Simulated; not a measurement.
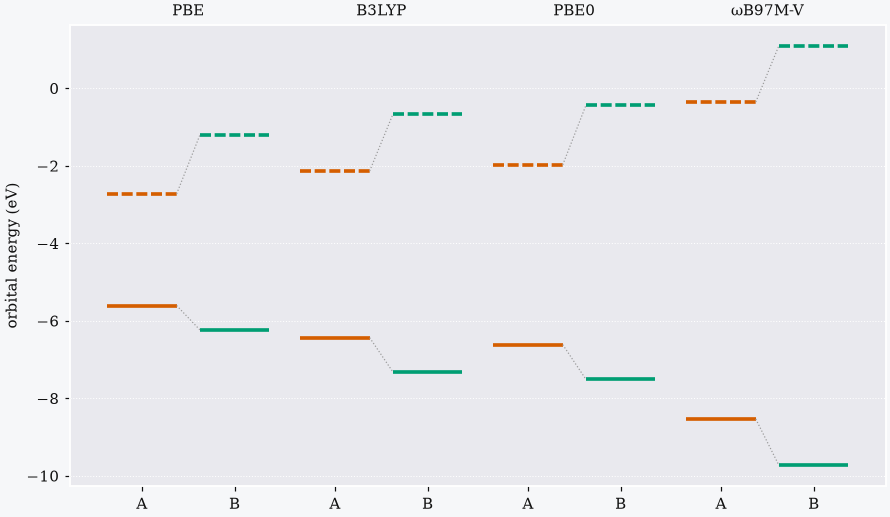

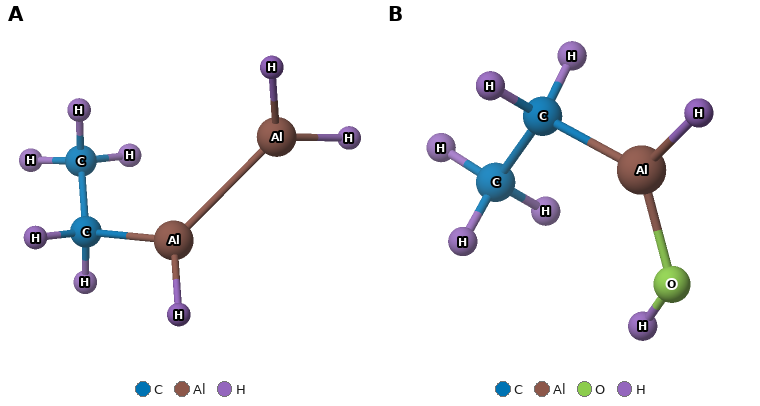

One change: A, C₂H₈Al₂ (SMILES C[CH2][AlH][AlH2]), becomes B, C₂H₇AlO (SMILES C[CH2][AlH][OH]). AlH₂ on Al is replaced by OH. HOMO (solid) and LUMO (dashed) computed in def2-TZVPP at PBE0-D4/def2-TZVP geometries, both minima by their frequencies, gas phase. Empty levels above zero depend strongly on the basis.

What does the change do to HOMO and LUMO?

PBE: the HOMO falls by 0.63 eV, the LUMO rises by 1.51 eV, and the separation goes from 2.88 to 5.02 eV. B3LYP: the HOMO falls by 0.88 eV, the LUMO rises by 1.46 eV, and the separation goes from 4.30 to 6.65 eV. PBE0: the HOMO falls by 0.89 eV, the LUMO rises by 1.54 eV, and the separation goes from 4.64 to 7.07 eV. ωB97M-V: the HOMO falls by 1.20 eV, the LUMO rises by 1.46 eV, and the separation goes from 8.18 to 10.84 eV.

Do the functionals agree on the effect?

They agree on the direction for both levels; the HOMO shift lies between −1.20 and −0.63 eV and the LUMO shift between 1.46 and 1.54 eV, while the separations themselves differ by up to 5.8 eV between functionals.

Known limits of this run: one conformer of each flexible molecule.
